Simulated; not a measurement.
# Electron–phonon coupling in MoW

MoW (space group Pm3̄m, No. 221), a = 3.172 Å. Computed with PBE: phonons by linear response on 3 × 3 × 3 wavevectors and couplings interpolated to a 12 × 12 × 12 mesh, at the computed lattice constants.

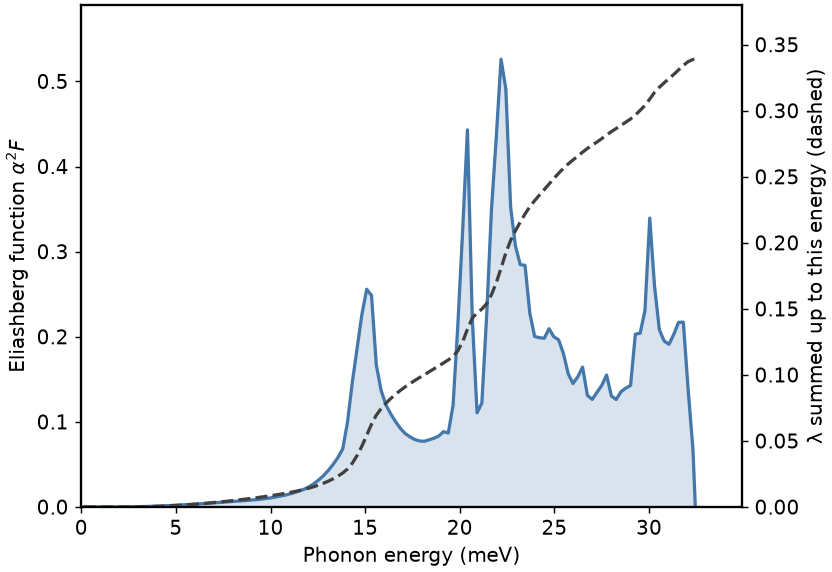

α²F counts the phonons at each energy, weighted by how strongly they scatter electrons at the Fermi level; λ is twice the integral of α²F(ω)/ω. The dashed line ends at λ = 0.34. Half of it comes from phonons under 21.9 meV. The logarithmic mean of the phonon energies, weighted by the coupling, is 20.5 meV. With μ* = 0.1 for the Coulomb repulsion the Allen–Dynes formula turns these numbers into a superconducting transition near 0.3 K, an estimate that depends strongly on λ and μ*.

Spin–orbit coupling is left out; with W in the crystal it can change these values noticeably.

The structure was drawn up for calculations; no measured crystal of this kind stands behind it.

Cost of the run (DFPT phonons and electron-phonon coupling, PBE, MoW, 2 atoms, k-mesh 9×9×9, cutoff 420 eV, q-mesh 3×3×3, dense mesh 12×12×12): 2.4 min of wall time on 4 threads of Intel Xeon Platinum 8375C at 2.90GHz (Ice Lake), shared host.
